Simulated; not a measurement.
# Cs_Ga in GaN: formation energy and charge states

Cs on a Ga site (Cs_Ga) in GaN (F4̄3m), in a supercell of 54 atoms, by r²SCAN. Formation energies are given with chemical potentials of the pure elements. For Ga that is the Ga-rich limit. Other conditions shift all charge states alike, by an amount that depends on the compounds of Cs too. Each straight piece belongs to one charge state, whose charge is the slope; dots mark the transition levels.

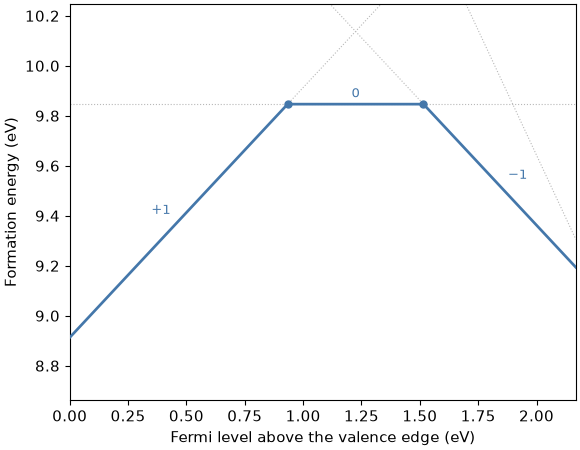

From the valence edge to the conduction edge the lowest charge state goes +1 → 0 → −1. The transition levels are ε(+1/0) = 0.93 eV and ε(0/−1) = 1.52 eV above the valence edge. ε(−1/−2) lies less than 0.2 eV outside the gap, too little to rule it out inside.

| charge state | formation energy at the valence edge (eV) | at the conduction edge (eV) |
| --- | --- | --- |
| +1 | 8.91 | 11.08 |
| 0 | 9.85 | 9.85 |
| −1 | 11.36 | 9.19 |
| −2 | 13.64 | 9.31 |

Charge states from +1 to −2 were run. Charged states carry corrections for the periodic images and the potential's zero, of up to 0.51 eV. The gap is 2.17 eV in r²SCAN, as a rule still less than the measured one. Cs is taken from the pure element. If one of its compounds is more stable under these conditions, the defect costs more, by the same amount in every charge state.

Values given without a source come from calculations.

Measured cost of this study's runs, whether or not they are used above, all on 4 threads of Arm Neoverse V2, shared host:

| run | level | formula | atoms | charge | k-mesh | cutoff | runs | wall time |
| --- | --- | --- | --- | --- | --- | --- | --- | --- |
| relaxation of atoms | r2SCAN | CsGa26N27 | 54 | -2 | 2×2×2 | 500 eV | 1 | 4.9 min |
| relaxation of atoms | r2SCAN, spin-polarised | CsGa26N27 | 54 | -1 | 2×2×2 | 500 eV | 1 | 21 min |
| relaxation of atoms | r2SCAN | CsGa26N27 | 54 | 0 | 2×2×2 | 500 eV | 1 | 12 min |
| relaxation of atoms | r2SCAN, spin-polarised | CsGa26N27 | 54 | 0 | 2×2×2 | 500 eV | 1 | 18 min |
| relaxation of atoms | r2SCAN, spin-polarised | CsGa26N27 | 54 | +1 | 2×2×2 | 500 eV | 2 | 15 to 18 min each |
| relaxation of atoms | r2SCAN | GaN | 2 | 0 | 6×6×6 | 500 eV | 1 | 1.3 s |
| SCF, from a saved state | r2SCAN | CsGa26N27 | 54 | -2 | 2×2×2 | 500 eV | 1 | 49 s |
| SCF and fields at the nuclei, from a saved state | r2SCAN, spin-polarised | CsGa26N27 | 54 | -1 | 2×2×2 | 500 eV | 1 | 1.7 min |
| SCF, from a saved state | r2SCAN | CsGa26N27 | 54 | 0 | 2×2×2 | 500 eV | 4 | 44 s to 28 min each |
| SCF and fields at the nuclei, from a saved state | r2SCAN, spin-polarised | CsGa26N27 | 54 | 0 | 2×2×2 | 500 eV | 1 | 1.7 min |
| SCF and fields at the nuclei, from a saved state | r2SCAN, spin-polarised | CsGa26N27 | 54 | +1 | 2×2×2 | 500 eV | 2 | 90 to 99 s each |
| SCF and bands | r2SCAN | GaN | 2 | 0 | 6×6×6 | 500 eV | 1 | 1.3 s |
| place-levels (post-processing) | r2SCAN | CsGa26N27 | 54 | 0 | – | – | 1 | 0.45 s |

Each time is that of one step. Some steps read the files of earlier runs, which need not all be listed here.
